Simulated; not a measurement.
**Scatterers in a linear Cu chain**

Wanted: T(E), conductance and thermopower of the chain with each of a few defects.

Main program and level: unnamed code; DFT PBEsol, plane waves, PAW; relaxation of a chain's period, in the first sound run; inputs show where later runs differ.

### Step 1. The structure

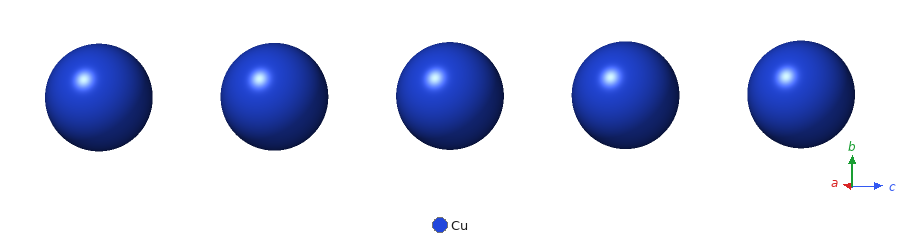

The cell as given, from the side, with the c axis across the page (copper blue). 1×1×4 cells are drawn. Some periodic images of atoms are drawn too.

The cell holds 1 atom: 1 Cu. Cell: a = 7.500 Å, b = 7.500 Å, c = 2.455 Å, α = 90.0°, β = 90.0°, γ = 90.0°. Vacuum lies along a and b. The structure's axis is c.

### Step 2. Relaxation of atoms and period

Band widths follow the bond lengths, so the chain is relaxed first. The atoms and the third cell vector are free; the box across stays fixed as vacuum. Moments are seeded so that a magnetic state can form if it lies lower. A Fermi-Dirac smearing is set since the result may be a metal. The pressure printed is a third of the stress's trace over the whole box, vacuum included; only the stress along the axis is relaxed.

The input, input.yaml:

```yaml
crystal:
  lattice:
    - [7.5, 0.0, 0.0]
    - [0.0, 7.5, 0.0]
    - [0.0, 0.0, 2.4552]
  atoms:
    - { symbol: Cu, position: [0.5, 0.5, 0.0], spin: 0.5 }
magnetization:
  spin_polarized: true
kpoints:
  mp_grid: { grid: [1, 1, 33] }
scf:
  occupations: { method: fermi_dirac, width: 0.05 }
hamiltonian:
  xc: pbesol
relax:
  cell: { fix: [a, b, alpha, beta, gamma] }
  max_steps: 60
```

On the command line:

```bash
> dft run input.yaml --threads 4 --pin off --max-ram 8192MiB --backend cpu --events-out ev --progress --plain --runs-dir out
```

Numbers of over 12 decimals in the logs are rounded to 6 here.

What it wrote:

```text
Engine: dft, aarch64-unknown-linux-gnu
Pseudopotentials: kind: paw
Pseudopotential: Cu, paw, valence charge 19, recommended cutoff 420 eV (normal), Cu.paw
Functional definition: PBEsol
  exchange = pbesol_x
  correlation = pbesol_c
Crystal: 1 atoms, lattice volume = 138.105 Å³
Basis set: ecut = 420 eV, 2681 PW (Γ), exchange–correlation on 108×108×36 points (8 copies of the dense FFT grid, shifted against one another)
Bands: 14, of which v1, the nominal top of the filled ones, is band 10 counted from 1 (9 counted from 0)
Symmetry: 16 space group operations
Space group: P4/mmm (ITA 123), of the structure as read, at distance tolerance 5.2e-5 Å
Magnetic group: BNS 123.339 (UNI 999), of the structure as read, at distance tolerance 5.2e-5 Å
k-points: 17 of 33
Non-local potential: Cu, projectors of the file, l = 0: 3, l = 1: 2, l = 2: 3, l = 3: 1
PAW form: soft (Blöchl's): semilocal exchange-correlation on the pseudo side does not see the compensation charge
PAW frozen core: Cu, regenerated for the run's functional, and the local potential with it (the file was generated under x = pbe(κ = 0.804, μ = 0.219515), c = pbe(β = 0.066725))
PAW one-centre angular grid: Cu, 590 points (default); XC on 64 Gauss nodes
Initial density: superposition of atomic densities (neutral atoms: chi_scale 0, normalization atom)
Starting moments: Σ|m| = 0.5 μB on 1 of 1 site
Initial wavefunctions: pseudopotential atomic-orbital guess
Functional: x = pbesol(κ = 0.804, μ = 0.123457), c = pbesol(β = 0.046)
SCF iter   1: F=—  HF=-6586.498392 eV  |F-HF|=—  |Δ(HF+E_count)|=         —  Δρ=2.98e-2 (↑2.98e-2 ↓2.02e-2)  dr2=2.08e0  dr2_m=4.67e-2  M=0.338 μB ∫|m|=0.350 μB  β_m=0.30  ethr=3.10e-3  ⟨swp⟩=5.0  Hψ=2654  notcnv=0
preconditioner: auto → LDOS  [metal: Δε(μ)=0.028 eV  Ē_g=6.009 eV  σ=0.050 eV  W_gap=0.14  n_scr=20 (ndim 8)  ℏωp=10.5 eV  f_vac=0.741  D(μ)=2.71/eV (n_scr^D=20)]
spin=Collinear: LDOS preconditioning applied to the charge; magnetization (m = ρ↑ − ρ↓) channel mixes plain (no charge-response kernel on spin).
SCF iter   2: F=—  HF=-6586.267842 eV  |F-HF|=—  |Δ(HF+E_count)|=   2.31e-1  Δρ=1.74e-2 (↑1.74e-2 ↓5.14e-3)  dr2=2.28e-1  dr2_m=1.39e-1  M=0.175 μB ∫|m|=0.199 μB  β_m=0.30  ethr=3.10e-3  ⟨swp⟩=2.0  Hψ=1058  notcnv=0  defer=6
SCF iter   3: F=—  HF=-6586.260166 eV  |F-HF|=—  |Δ(HF+E_count)|=   7.68e-3  Δρ=1.28e-2 (↑1.28e-2 ↓4.91e-3)  dr2=1.01e-1  dr2_m=9.25e-2  M=0.151 μB ∫|m|=0.172 μB  β_m=0.30  ethr=1.20e-3  ⟨swp⟩=1.0  Hψ=470  notcnv=0  defer=6
SCF iter   4: F=—  HF=-6586.264265 eV  |F-HF|=—  |Δ(HF+E_count)|=   4.10e-3  Δρ=8.75e-3 (↑8.00e-3 ↓8.75e-3)  dr2=6.71e-3  dr2_m=8.73e-2  M=0.111 μB ∫|m|=0.119 μB  β_m=0.30  ethr=5.30e-4  ⟨swp⟩=2.0  Hψ=612  notcnv=0  defer=6
SCF iter   5: F=—  HF=-6586.286965 eV  |F-HF|=—  |Δ(HF+E_count)|=   2.27e-2  Δρ=7.89e-3 (↑6.14e-3 ↓7.89e-3)  dr2=2.96e-3  dr2_m=6.21e-2  M=0.084 μB ∫|m|=0.094 μB  β_m=0.30  ethr=3.53e-5  ⟨swp⟩=2.1  Hψ=816  notcnv=0  defer=6
SCF iter   6: F=—  HF=-6586.290730 eV  |F-HF|=—  |Δ(HF+E_count)|=   3.77e-3  Δρ=6.23e-3 (↑4.62e-3 ↓6.23e-3)  dr2=2.56e-3  dr2_m=3.71e-2  M=0.074 μB ∫|m|=0.083 μB  β_m=0.30  ethr=1.56e-5  ⟨swp⟩=1.8  Hψ=547  notcnv=0  defer=6
SCF iter   7: F=—  HF=-6586.292960 eV  |F-HF|=—  |Δ(HF+E_count)|=   2.23e-3  Δρ=4.27e-3 (↑4.27e-3 ↓2.59e-3)  dr2=2.73e-3  dr2_m=1.49e-2  M=0.085 μB ∫|m|=0.091 μB  β_m=0.30  ethr=1.35e-5  ⟨swp⟩=2.0  Hψ=791  notcnv=0  defer=6
SCF iter   8: F=—  HF=-6586.293644 eV  |F-HF|=—  |Δ(HF+E_count)|=   6.84e-4  Δρ=3.59e-3 (↑2.94e-3 ↓3.59e-3)  dr2=3.96e-4  dr2_m=1.35e-2  M=0.065 μB ∫|m|=0.072 μB  β_m=0.30  ethr=1.35e-5  ⟨swp⟩=2.0  Hψ=669  notcnv=0  defer=6
SCF iter   9: F=—  HF=-6586.294346 eV  |F-HF|=—  |Δ(HF+E_count)|=   7.02e-4  Δρ=2.77e-3 (↑2.34e-3 ↓2.77e-3)  dr2=1.84e-4  dr2_m=8.26e-3  M=0.060 μB ∫|m|=0.066 μB  β_m=0.30  ethr=2.08e-6  ⟨swp⟩=1.9  Hψ=663  notcnv=0  defer=7
Mixer restart at iter 9: flushing history
spin-set hold released at iteration 9 (site moments contracting): the magnetisation degrees of freedom join the quasi-Newton model from the next iteration; the mixer history was flushed
SCF iter  10: F=—  HF=-6586.294794 eV  |F-HF|=—  |Δ(HF+E_count)|=   4.48e-4  Δρ=2.23e-3 (↑1.88e-3 ↓2.23e-3)  dr2=1.35e-4  dr2_m=5.34e-3  M=0.055 μB ∫|m|=0.061 μB  β_m=0.52  ethr=9.66e-7  ⟨swp⟩=1.9  Hψ=647  notcnv=0  defer=7
SCF iter  11: F=—  HF=-6586.295678 eV  |F-HF|=—  |Δ(HF+E_count)|=   8.85e-4  Δρ=9.13e-4 (↑5.33e-4 ↓9.13e-4)  dr2=1.52e-4  dr2_m=6.60e-4  M=0.031 μB ∫|m|=0.035 μB  β_m=0.64  ethr=7.09e-7  ⟨swp⟩=2.2  Hψ=880  notcnv=0  defer=7
SCF iter  12: F=—  HF=-6586.295815 eV  |F-HF|=—  |Δ(HF+E_count)|=   1.36e-4  Δρ=4.28e-4 (↑4.28e-4 ↓9.78e-5)  dr2=9.40e-5  dr2_m=7.95e-5  M=0.018 μB ∫|m|=0.020 μB  β_m=0.59  ethr=7.09e-7  ⟨swp⟩=2.0  Hψ=689  notcnv=0  defer=7
SCF iter  13: F=—  HF=-6586.295859 eV  |F-HF|=—  |Δ(HF+E_count)|=   4.40e-5  Δρ=2.06e-4 (↑2.06e-4 ↓1.38e-4)  dr2=3.79e-6  dr2_m=3.71e-5  M=0.013 μB ∫|m|=0.014 μB  β_m=0.80  ethr=4.95e-7  ⟨swp⟩=1.9  Hψ=652  notcnv=0  defer=7
SCF iter  14: F=—  HF=-6586.295901 eV  |F-HF|=—  |Δ(HF+E_count)|=   4.27e-5  Δρ=1.55e-4 (↑1.41e-4 ↓1.55e-4)  dr2=7.79e-5  dr2_m=1.35e-7  M=0.000 μB ∫|m|=0.000 μB  β_m=0.80  ethr=1.99e-8  ⟨swp⟩=2.2  Hψ=939  notcnv=0  defer=7
SCF iter  15: F=—  HF=-6586.295892 eV  |F-HF|=—  |Δ(HF+E_count)|=   9.34e-6  Δρ=2.01e-5 (↑2.01e-5 ↓4.66e-6)  dr2=6.51e-7  dr2_m=9.60e-8  M=0.001 μB ∫|m|=0.001 μB  β_m=0.87  ethr=1.99e-8  ⟨swp⟩=2.0  Hψ=782  notcnv=0  defer=7
SCF iter  16: F=—  HF=-6586.295893 eV  |F-HF|=—  |Δ(HF+E_count)|=   4.64e-7  Δρ=1.01e-5 (↑4.82e-6 ↓1.01e-5)  dr2=2.38e-8  dr2_m=6.91e-8  M=0.000 μB ∫|m|=0.001 μB  β_m=0.93  ethr=5.26e-10  ⟨swp⟩=2.1  Hψ=1615  notcnv=0
SCF iter  17: F=—  HF=-6586.295893 eV  |F-HF|=—  |Δ(HF+E_count)|=   4.41e-8  Δρ=2.36e-6 (↑2.36e-6 ↓1.29e-6)  dr2=1.14e-9  dr2_m=4.19e-9  M=0.000 μB ∫|m|=0.000 μB  β_m=0.97  ethr=1.25e-10  ⟨swp⟩=3.4  Hψ=1285  notcnv=0
SCF iter  18: F=—  HF=-6586.295893 eV  |F-HF|=—  |Δ(HF+E_count)|=   2.08e-9  Δρ=9.55e-7 (↑9.55e-7 ↓2.21e-7)  dr2=5.09e-10  dr2_m=4.28e-10  M=0.000 μB ∫|m|=0.000 μB  β_m=0.98  ethr=6.00e-12  ⟨swp⟩=2.9  Hψ=1040  notcnv=0
SCF iter  19: F=-6586.295893 eV  HF=-6586.295893 eV  |F-HF|=5.46e-12  |Δ(HF+E_count)|=  1.66e-10  Δρ=1.31e-7 (↑1.31e-7 ↓2.52e-8)  dr2=2.01e-11  dr2_m=4.03e-12  M=0.000 μB ∫|m|=0.000 μB  ethr=2.68e-12  ⟨swp⟩=2.1  Hψ=939  notcnv=0
[...]
iter 12 did not close the SCF: its close was put off for a magnetic moment that had not settled (scf_convergence_deferred on its scf_iter line)
SCF iter  12: F=-6586.390887 eV  HF=-6586.390887 eV  |F-HF|=4.55e-12  |Δ(HF+E_count)|=   6.90e-9  Δρ=4.96e-7 (↑2.81e-7 ↓4.96e-7)  dr2=6.50e-11  dr2_m=1.62e-10  M=0.000 μB ∫|m|=0.000 μB  β_m=0.95  ethr=4.79e-12  ⟨swp⟩=1.8  Hψ=1685  notcnv=0
SCF iter  13: F=-6586.390887 eV  HF=-6586.390887 eV  |F-HF|=9.09e-13  |Δ(HF+E_count)|=  2.72e-10  Δρ=5.41e-8 (↑5.41e-8 ↓2.46e-8)  dr2=1.35e-12  dr2_m=1.64e-12  M=0.000 μB ∫|m|=0.000 μB  ethr=1.00e-12  ⟨swp⟩=1.5  Hψ=1460  notcnv=0
the starting moments were not kept: the SCF closed with an absolute magnetisation of 9.0e-6 μB, where they sum to 0.5 μB in size (1 site). That is at most 0.1 of that sum. Measured as dr2_m measures the in/out step, that magnetisation stands 2.1e-10 eV from none, at or under the dr2_threshold of 1.0e-7 eV: it is no larger than a step whose dr2_m would equal this threshold.
SCF 3 converged in 13 iterations: F = -6586.390887 eV  dr2 = 1.35e-12
relax step   3: F+E_penalty+E_count = -6586.39088676 eV  Δ(F+E_penalty+E_count) = -4.379e-2 eV  max|allowed force component| = 0.000e0 eV/Å  Δτ_max = 0.0000 Å  P = -0.102 GPa  Ω = 127.337 Å³  energy of the carried Pulay correction = +8.882e-4 eV  fix = [a, b, alpha, beta, gamma]  reactions: a -0.096, b -0.096 GPa  (13 SCF iters, dr2 threshold 1.00e-7 eV, accepted)
[...]
relax step   4: F+E_penalty+E_count = -6586.39103992 eV  Δ(F+E_penalty+E_count) = -1.532e-4 eV  max|allowed force component| = 0.000e0 eV/Å  Δτ_max = 0.0000 Å  P = -0.050 GPa  Ω = 126.860 Å³  energy of the carried Pulay correction = +9.285e-4 eV  fix = [a, b, alpha, beta, gamma]  reactions: a -0.096, b -0.096 GPa  (10 SCF iters, dr2 threshold 3.30e-8 eV, accepted)
Basis set: ecut = 420 eV, 2479 PW (Γ), exchange–correlation on 108×108×32 points (8 copies of the dense FFT grid, shifted against one another)
Initial wavefunctions: pseudopotential atomic-orbital guess (no wavefunctions were taken with the density)
iter 1 solved again at ethr=2.23e-7 eV; its pass at ethr=3.10e-3 eV (dr2=4.24e-5 eV) is discarded
SCF iter   1: F=—  HF=-6586.390097 eV  |F-HF|=—  |Δ(HF+E_count)|=         —  Δρ=5.09e-5 (↑5.09e-5 ↓5.09e-5)  dr2=1.97e-6  dr2_m=9.17e-12  M=-0.000 μB ∫|m|=0.000 μB  β_m=0.30  ethr=2.23e-7  ⟨swp⟩=3.3  Hψ=3989  notcnv=0
preconditioner: auto → LDOS  [metal: Δε(μ)=0.108 eV  Ē_g=7.234 eV  σ=0.050 eV  W_gap=0.48  n_scr=20 (ndim 8)  ℏωp=10.9 eV  f_vac=0.756  D(μ)=1.80/eV (n_scr^D=8)]
spin=Collinear: LDOS preconditioning applied to the charge; magnetization (m = ρ↑ − ρ↓) channel mixes plain (no charge-response kernel on spin).
SCF iter   2: F=—  HF=-6586.390098 eV  |F-HF|=—  |Δ(HF+E_count)|=   1.37e-6  Δρ=7.52e-5 (↑7.52e-5 ↓7.51e-5)  dr2=1.61e-5  dr2_m=6.00e-12  M=-0.000 μB ∫|m|=0.000 μB  β_m=0.30  ethr=1.04e-8  ⟨swp⟩=2.0  Hψ=762  notcnv=0
SCF iter   3: F=—  HF=-6586.390099 eV  |F-HF|=—  |Δ(HF+E_count)|=   1.83e-7  Δρ=5.36e-5 (↑5.36e-5 ↓5.36e-5)  dr2=8.79e-6  dr2_m=3.91e-12  M=-0.000 μB ∫|m|=0.000 μB  β_m=0.65  ethr=1.04e-8  ⟨swp⟩=1.6  Hψ=600  notcnv=0
SCF iter   4: F=—  HF=-6586.390099 eV  |F-HF|=—  |Δ(HF+E_count)|=   1.09e-8  Δρ=1.84e-5 (↑1.84e-5 ↓1.84e-5)  dr2=1.46e-6  dr2_m=2.10e-13  M=-0.000 μB ∫|m|=0.000 μB  β_m=0.62  ethr=1.04e-8  ⟨swp⟩=1.6  Hψ=550  notcnv=0
SCF iter   5: F=—  HF=-6586.390099 eV  |F-HF|=—  |Δ(HF+E_count)|=   3.20e-7  Δρ=1.13e-6 (↑1.13e-6 ↓1.13e-6)  dr2=3.50e-9  dr2_m=2.95e-14  M=-0.000 μB ∫|m|=0.000 μB  β_m=0.77  ethr=7.67e-9  ⟨swp⟩=2.5  Hψ=704  notcnv=0
SCF iter   6: F=—  HF=-6586.390099 eV  |F-HF|=—  |Δ(HF+E_count)|=   1.06e-8  Δρ=4.52e-7 (↑4.52e-7 ↓4.52e-7)  dr2=4.58e-10  dr2_m=6.41e-15  M=-0.000 μB ∫|m|=0.000 μB  β_m=0.88  ethr=1.84e-11  ⟨swp⟩=2.0  Hψ=649  notcnv=0
SCF iter   7: F=—  HF=-6586.390099 eV  |F-HF|=—  |Δ(HF+E_count)|=   2.71e-8  Δρ=8.17e-8 (↑8.17e-8 ↓8.03e-8)  dr2=1.64e-11  dr2_m=2.38e-15  M=-0.000 μB ∫|m|=0.000 μB  β_m=0.92  ethr=2.41e-12  ⟨swp⟩=2.1  Hψ=622  notcnv=0
SCF iter   8: F=-6586.390099 eV  HF=-6586.390099 eV  |F-HF|=1.09e-11  |Δ(HF+E_count)|=  5.46e-12  Δρ=7.14e-9 (↑5.60e-9 ↓7.14e-9)  dr2=1.15e-13  dr2_m=1.73e-15  M=-0.000 μB ∫|m|=0.000 μB  ethr=1.00e-12  ⟨swp⟩=4.9  Hψ=1645  notcnv=0
the starting moments were not kept: the SCF closed with an absolute magnetisation of 3.5e-7 μB, where they sum to 0.5 μB in size (1 site). That is at most 0.1 of that sum. Measured as dr2_m measures the in/out step, that magnetisation stands 3.2e-13 eV from none, at or under the dr2_threshold of 1.0e-11 eV: it is no larger than a step whose dr2_m would equal this threshold.
SCF 5 converged in 8 iterations: F = -6586.390099 eV  dr2 = 1.15e-13
relax step   5: F+E_penalty+E_count = -6586.39009895 eV  Δ(F+E_penalty+E_count) = +9.410e-4 eV  max|allowed force component| = 0.000e0 eV/Å  Δτ_max = 0.0000 Å  P = -0.051 GPa  Ω = 126.860 Å³  fix = [a, b, alpha, beta, gamma]  reactions: a -0.094, b -0.094 GPa  stress off target by 3.57e-2 GPa on what of the cell is left free  SCF on the basis re-selected at this cell (its energy is not comparable with the rows above)  (8 SCF iters)
basis re-selected at this cell: Δ(F+E_penalty+E_count) = +9.410e-4 eV, ΔP = -0.000 GPa vs the last step (what re-selecting the basis moved, of the pressure what is left beyond the Pulay correction that the steps carried, after the strain that the cell walked since its last selection, with what the two solves' SCF thresholds leave and, on support functions, any second-order correction that the steps lacked; it is no measure of the basis error at this ecutwfc). The dense FFT grid was sized anew with the basis: this SCF ran on 54×54×16 points, the steps before it on 54×54×18, so part of this shift can come from that change (see relax.cell in the input reference). [rest of the remark cut]
SCF converged after 8 iterations
Magnetization: -0.0000 μB (9.5000 up, 9.5000 down)
Absolute magnetization: 0.0000 μB (∫|ρ↑−ρ↓|, with the PAW one-centre terms)
Spin contamination: 0.0000 ħ² per cell (⟨S²⟩ above its minimum at these occupations)
Per-site moments (μB) at R_I (Å): [(-3.3873827340104666e-7, 0.930308)]
Free energy (F): -6586.390099 eV
Harris-Foulkes:  -6586.390099 eV  (|F-HF|=1.09e-11)
Internal energy: -6586.374396 eV  (E = F + TS)
E sigma→0 (E₀):  -6586.382248 eV
Entropy (-TS):   -0.015703 eV (-15.703 meV/atom)
Fermi energy:    -3.296299 eV
--- Per-component energies (eV) ---
  E_band       = -702.309087
  E_kinetic    = 300.417060
  E_local      = -9272.959413  (includes V_loc(G=0)·N_el)
  E_nonlocal   = 403.066896
  E_hartree    = 4222.977951
  E_xc         = -85.077187
  E_vxc        = -110.051244  (∫ρ·V_xc dr)
  E_paw        = -1636.765316  (= ΣΔE_a)
  E_vpaw       = -468.738582  (= ΣTr[D̂ρ^β])
  E_aug_tail   = 0.000258  (compensation charges beyond the density's cutoff)
  E_ewald      = -518.240848
  E_core_change = 0.206202  (= ΣΔE_core)
  E_smearing   = -0.015703  (= −TS)
  E_closure    = -0.000000  (closes the sum)
  Σ components = -6586.390099   (vs F -6586.390099, Δ=0.00e0)
--- Forces (eV/Å), atoms counted from 1 ---
  atom   1  Cu     0.00000000     0.00000000     0.00000000
  max |Σ_I F_I| component: 4.29e-28 eV/Å
--- Stress (GPa, compression-positive) ---
       -0.094046       0.000000       0.000000
        0.000000      -0.094046       0.000000
        0.000000       0.000000       0.035717
  P = ⅓ Tr σ = -0.0508 GPa (-0.508 kbar)
--- Relaxed structure (4 steps of the walk, 4 accepted, 1 SCFs on fresh bases) ---
  F+E_penalty+E_count = -6586.39009895 eV   max|allowed force component| = 0.000e0 eV/Å   (the final SCF, on the basis selected at the relaxed cell)
  cell:  # Å, volume = 126.8602 Å³
    - [7.5, 0.0, 0.0]
    - [0.0, 7.5, 0.0]
    - [0.0, 0.0, 2.255292]
  atoms:
    - { symbol: Cu, position: [0.5, 0.5, 0.0] }
```

Wall time 8.8 s (4 threads of Arm Neoverse V1, shared host); peak memory 0.4 GiB; 32 s of CPU time.

Step by step:

```tsv
step	energy less that of the first step (eV)	largest force component (eV/Å)	pressure (GPa)	volume (Å³)
1	0.0000	0.0000	-0.84	138.10
2	-0.0512	0.0000	-0.65	134.15
3	-0.0950	0.0000	-0.10	127.34
4	-0.0951	0.0000	-0.05	126.86
5*	-0.0942	0.0000	-0.05	126.86
```

Relaxation steps marked * repeat the geometry before them on a plane-wave basis chosen anew for their cell, so energy and pressure can jump there.

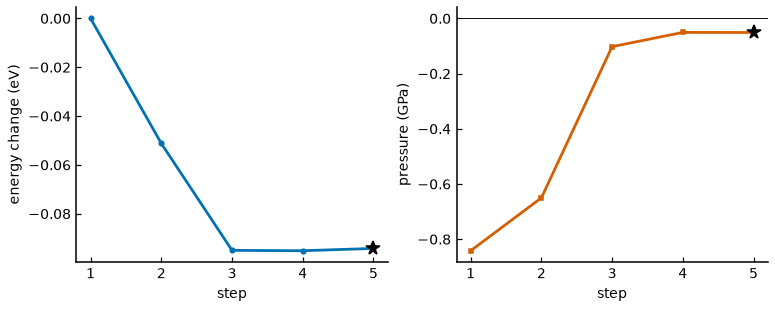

Energy and pressure along the relaxation. Stars mark steps on a basis chosen anew.

```tsv
cell as run	before	after	change
c (Å)	2.455	2.255	-8.1 %
```

The relaxed structure:

```xyz
1
Lattice="7.5000 0.0000 0.0000 0.0000 7.5000 0.0000 0.0000 0.0000 2.2553" Properties=species:S:1:pos:R:3
Cu    3.7500    3.7500    0.0000
```

Numbers from this step:

| Property | Result |
| --- | --- |
| energy at zero smearing | -6586.3822 eV |
| cell length along the wire | 2.255 Å |

The cell's length comes to 2.255 Å with no moment.

(Continued in part 2 of 5.)

[Logs are printed without paths, hosts, clocks, repeated set-up lines and the standing remarks that a program may print on its own settings, such as how far it seeks lower states.]

[Hosts, paths, dates, database ids (printed as entryN), source tags and the programs' standing remarks are cut or masked in the printed files.]
